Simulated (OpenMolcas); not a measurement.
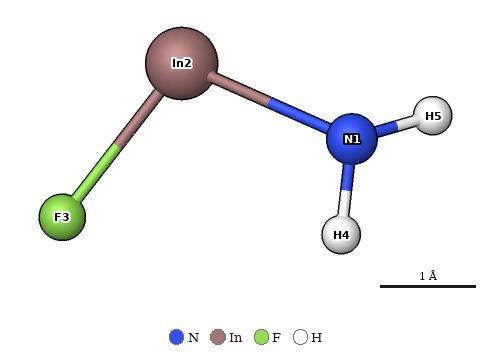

**Figure 1.** The structure as given in the input (ball-and-stick view, seen at a tilt; atoms are numbered from 1 in the order of the input). Sticks mark near contacts.

**Excited-state calculation of InNH2F (part 1 of 3)**

System: InNH2F, multiplicity 2.
Method: CASPT2/def2-SVP (OpenMolcas 26.06).

Some settings of this run were made unusual or wrong on purpose. The geometry comes from this level: GFN2-xTB.

**The input**
```
* FH2InN CASPT2

&GATEWAY
  BasisSet
  N.def2-SVP....
  N1 0.105690 1.031680 0.009810 angstrom
  End of Basis
  BasisSet
  In.def2-SVP....
  In2 0.157580 -0.929530 1.084950 angstrom
  End of Basis
  BasisSet
  F.def2-SVP....
  F3 0.478830 -2.368780 -0.368100 angstrom
  End of Basis
  BasisSet
  H.def2-SVP....
  H4 0.010480 0.735400 -0.959980 angstrom
  H5 -0.752570 1.531230 0.233320 angstrom
  End of Basis

&SEWARD

&RASSCF
  FileOrb = $CurrDir/step2.RasOrb
  Spin = 2
  Nactel = 5 0 0
  Inactive = 17
  Ras2 = 6
  CIRoot = 4 4 1
  OrbListing = Nothing
  OrbAppear = Compact
  CAS=6,6

&CASPT2
  Multistate = all
```

Command:
```bash
export MOLCAS_MEM=1860
pymolcas step18.input > step18.log
```

**Log**
```
--- Start Module: gateway ---

                                              &GATEWAY

                       available to each process: 1.9 GB of memory, 1 thread

++    Symmetry information:
      ---------------------

                    Character Table for C1

                             E
                    a        1  x, y, xy, Rz, z, xz, Ry, yz, Rx, I
--

++    Basis set information:
      ----------------------

      Basis set label: N.DEF2-SVP.........

      Electronic valence basis set:
      ------------------
      Associated Effective Charge   7.000000 au
      Associated Actual Charge      7.000000 au
      Nuclear Model: Point charge

      Shell  nPrim  nBasis  Cartesian Spherical Contaminant
         s       7       3        X
         p       4       2        X
         d       1       1                 X

      Basis set label: IN.DEF2-SVP....ECP.....

      Electronic valence basis set:
      ------------------
      Associated Effective Charge  21.000000 au
      Associated Actual Charge     49.000000 au
      Nuclear Model: Point charge

      Shell  nPrim  nBasis  Cartesian Spherical Contaminant
         s      10       4        X
         p       7       4        X
         d       6       2                 X

      Pseudo Potential specification:
      =======================================

      Number of Core Electrons:  28

      Potential  nTerms
           H       2
         s-H       4
         p-H       6
         d-H       6

      Effective Core Potential specification:
      =======================================

      Basis set label: F.DEF2-SVP.........

      Electronic valence basis set:
      ------------------
      Associated Effective Charge   9.000000 au
      Associated Actual Charge      9.000000 au
      Nuclear Model: Point charge

      Shell  nPrim  nBasis  Cartesian Spherical Contaminant
         s       7       3        X
         p       4       2        X
         d       1       1                 X

      Basis set label: H.DEF2-SVP.........

      Electronic valence basis set:
      ------------------
      Associated Effective Charge   1.000000 au
      Associated Actual Charge      1.000000 au
      Nuclear Model: Point charge

      Shell  nPrim  nBasis  Cartesian Spherical Contaminant
         s       4       2        X
         p       1       1        X
--

++    Molecular structure info:
      -------------------------

                    ************************************************
                    **** Cartesian Coordinates / bohr, angstrom ****
                    ************************************************

     Center  Label                x              y              z                     x              y              z
        1      N1               0.199725       1.949593       0.018538              0.105690       1.031680       0.009810
        2      IN2              0.297783      -1.756557       2.050258              0.157580      -0.929530       1.084950
        3      F3               0.904858      -4.476345      -0.695608              0.478830      -2.368780      -0.368100
        4      H4               0.019804       1.389705      -1.814099              0.010480       0.735400      -0.959980
        5      H5              -1.422151       2.893605       0.440911             -0.752570       1.531230       0.233320

                    ***************************************
                    *    InterNuclear Distances / bohr    *
                    ***************************************

               1 N1            2 IN2           3 F3            4 H4            5 H5
    1 N1       0.000000
    2 IN2      4.227653        0.000000
    3 F3       6.503837        3.912234        0.000000
    4 H4       1.924683        4.990941        6.036960        0.000000
    5 H5       1.923549        5.212694        7.811710        3.070183        0.000000

                    *******************************************
                    *    InterNuclear Distances / angstrom    *
                    *******************************************

               1 N1            2 IN2           3 F3            4 H4            5 H5
    1 N1       0.000000
    2 IN2      2.237178        0.000000
    3 F3       3.441682        2.070265        0.000000
    4 H4       1.018499        2.641092        3.194622        0.000000
    5 H5       1.017898        2.758439        4.133779        1.624671        0.000000

                    **************************************
                    *    Valence Bond Angles / degree    *
                    **************************************
                          Atom centers                 Phi
                      4 H4       1 N1       5 H5       105.84
--

            Nuclear Potential Energy            111.24862065 au

--- Stop Module: gateway /rc=_RC_ALL_IS_WELL_ ---

--- Start Module: seward ---

                                              &SEWARD

                       available to each process: 1.9 GB of memory, 1 thread

               SEWARD will generate:
                  Multipole Moment integrals up to order  2
                  Kinetic Energy integrals
                  Nuclear Attraction integrals (point charge)
                  One-Electron Hamiltonian integrals modified with ECP contributions
                  Velocity integrals
                  Pseudo Potential integrals
                  Orbital angular momentum around (  0.3521  -1.7026   1.4757 )
                  Velocity quadrupole around (  0.3521  -1.7026   1.4757 )
                  Two-Electron Repulsion integrals

                   Integrals are discarded if absolute value <: 1.00E-14
                   Integral cutoff threshold is set to       <: 1.00E-16

            Nuclear Potential Energy            111.24862065 au

      Basis set specifications :
      Symmetry species         a
      Basis functions           64

--- Stop Module: seward /rc=_RC_ALL_IS_WELL_ ---
--- Module seward spent 1 second ---

--- Start Module: rasscf ---

                                              &RASSCF

                       available to each process: 1.9 GB of memory, 1 thread

      Header of the ONEINT file:
      --------------------------

      OrdInt status: non-squared

      Cartesian coordinates in angstrom:
      -----------------------------------------------------
      No.  Label        X            Y            Z
      -----------------------------------------------------
       1   N1         0.10569000   1.03168000   0.00981000
       2   IN2        0.15758000  -0.92953000   1.08495000
       3   F3         0.47883000  -2.36878000  -0.36810000
       4   H4         0.01048000   0.73540000  -0.95998000
       5   H5        -0.75257000   1.53123000   0.23332000
      -----------------------------------------------------
      Nuclear repulsion energy =  111.24862065

++    Wave function specifications:
      -----------------------------

      Number of closed shell electrons          34
      Number of electrons in active shells       5
      Max number of holes in RAS1 space          0
      Max nr of electrons in RAS3 space          0
      Number of inactive orbitals               17
      Number of active orbitals                  6
      Number of secondary orbitals              41
      Spin quantum number                      0.5
      State symmetry                             1
--

++    Orbital specifications:
      -----------------------

      Symmetry species                           1
                                                 a
      Frozen orbitals                            0
      Inactive orbitals                         17
      Active orbitals                            6
      RAS1 orbitals                              0
      RAS2 orbitals                              6
      RAS3 orbitals                              0
      Secondary orbitals                        41
      Deleted orbitals                           0
      Number of basis functions                 64
--

++    CI expansion specifications:
      ----------------------------

      Number of CSFs                           210
      Number of determinants                   300
      Number of root(s) required                 4
      Root chosen for geometry opt.              4
      CI roots used                              1     2     3     4
      weights                                0.250 0.250 0.250 0.250
      highest root included in the CI            4
      max. size of the explicit Hamiltonian    200
--

++    Optimization specifications:
      ----------------------------

      RASSCF algorithm: Conventional
      Maximum number of macro iterations       200
      Maximum number of SX iterations          100
      Threshold for RASSCF energy            1.000E-08
      Threshold for max MO rotation          1.000E-01
      Threshold for max BLB element          1.000E-04
      Level shift parameter                  5.000E-01
      Make Quasi-Newton update
--

      The MO-coefficients are taken from the file:
      step2.RasOrb
      Title: RASSCF average (pseudo-natural) orbitals

      Total molecular charge    0.00

      ************************************************************************************************************************
      *                                            Wave function control section                                             *
      ************************************************************************************************************************

                                         RASSCF iterations: Energy and convergence statistics
                                         ----------------------------------------------------

          iter iter root      energy       change     param      element    value   shift minimum  type update hh:mm:ss
 Nr of preliminary CI iterations:   3
        1   1    4    0  -344.08619183    0.00E+00  -3.05E-05   18  25 1  2.43E-06   0.26   0.00    SX    NO    0:00:00
        2   1    3    0  -344.08619183   -2.29E-10  -9.98E-06   19  28 1 -1.37E-06   0.26   0.00    SX    NO    0:00:00
        3   1    3    0  -344.08619183   -6.53E-11   5.22E-06   23  24 1 -8.79E-07   0.26   0.00    SX    NO    0:00:00
        4   3    3    0  -344.08619183   -2.56E-09   6.14E-06   23  24 1 -8.24E-07   0.26   0.00    SX    NO    0:00:00
      Convergence after  4 iterations
        5   1    3    0  -344.08619183   -2.80E-11   6.14E-06   23  24 1 -6.70E-07   0.26   0.00    SX    NO    0:00:00

      ************************************************************************************************************************
                                                      Wave function printout:
                       occupation of active orbitals, and spin coupling of open shells (u,d: Spin up or down)
      ************************************************************************************************************************

      Note: transformation to natural orbitals
      has been made, which may change the order of the CSFs.

      printout of CI-coefficients larger than  0.05 for root  1
      energy=    -344.173829
      conf/sym  111111     Coeff  Weight
             1  22u000  -0.95791 0.91759
             2  2u2000  -0.10691 0.01143
             4  220u00  -0.09287 0.00863
             6  22000u   0.05497 0.00302
            15  20200u  -0.06505 0.00423
            22  2uud00   0.05495 0.00302
            24  2uu00d  -0.05350 0.00286
            25  u2ud00  -0.08060 0.00650
            39  2u0002   0.05875 0.00345
            48  u20002  -0.05253 0.00276

      printout of CI-coefficients larger than  0.05 for root  2
      energy=    -344.100670
      conf/sym  111111     Coeff  Weight
             1  22u000   0.08339 0.00695
             2  2u2000  -0.94700 0.89680
             4  220u00   0.08713 0.00759
             9  2ud00u  -0.12065 0.01456
            18  ud200u  -0.07364 0.00542
            24  2uu00d   0.10008 0.01002
            25  u2ud00   0.05616 0.00315
            31  2u0200   0.05793 0.00336
            39  2u0002   0.14377 0.02067
            84  uud002  -0.06981 0.00487

      printout of CI-coefficients larger than  0.05 for root  3
      energy=    -344.056066
      conf/sym  111111     Coeff  Weight
             1  22u000  -0.08880 0.00788
             2  2u2000   0.07434 0.00553
             3  u22000   0.21641 0.04683
             6  22000u  -0.83993 0.70549
             9  2ud00u  -0.17883 0.03198
            15  20200u   0.21096 0.04450
            18  ud200u  -0.16782 0.02816
            21  02200u   0.08731 0.00762
            24  2uu00d   0.26642 0.07098
            27  u2u00d  -0.14327 0.02053
            57  20u002   0.06046 0.00366

      printout of CI-coefficients larger than  0.05 for root  4
      energy=    -344.014203
      conf/sym  111111     Coeff  Weight
             3  u22000  -0.83364 0.69495
             4  220u00  -0.09774 0.00955
             6  22000u  -0.31632 0.10006
             9  2ud00u   0.27825 0.07742
            10  u2du00   0.06870 0.00472
            12  u2d00u   0.15398 0.02371
            15  20200u  -0.10872 0.01182
            21  02200u   0.09319 0.00868
            24  2uu00d  -0.10890 0.01186
            27  u2u00d  -0.09563 0.00914
            40  u20200   0.05101 0.00260
            48  u20002   0.12621 0.01593
            66  udu002  -0.05891 0.00347

      Natural orbitals and occupation numbers for root  1
      sym 1:   1.973380   1.940354   1.003616   0.031030   0.009276   0.042344

      Natural orbitals and occupation numbers for root  2
      sym 1:   1.975857   1.011863   1.876922   0.030915   0.006667   0.097777

      Natural orbitals and occupation numbers for root  3
      sym 1:   1.922621   1.708045   0.396546   0.008039   0.015638   0.949112

      Natural orbitals and occupation numbers for root  4
      sym 1:   1.184247   1.959104   1.509249   0.029593   0.011544   0.306263

      ************************************************************************************************************************
      *                                                    Final results                                                     *
      ************************************************************************************************************************

++    Final optimization conditions:
      ------------------------------

      Average CI energy                            -344.08619183
      RASSCF energy for state  4                   -344.01420347
      Super-CI energy                                -0.00000000
      RASSCF energy change                            0.00000000
      Max change in MO coefficients              -9.934E-06
      Max non-diagonal density matrix element     6.141E-06
      Maximum BLB matrix element                 -6.697E-07
      (orbital pair  23,  24 in symmetry   1)
      Norm of electronic gradient            7.769E-02
--

      Final state energy(ies):
      ------------------------
```

The OpenMolcas run behind this (5 atoms in its input) needed 8.7 s (wall time) on one thread of Arm Neoverse V1. The host was shared, so the time is rough.
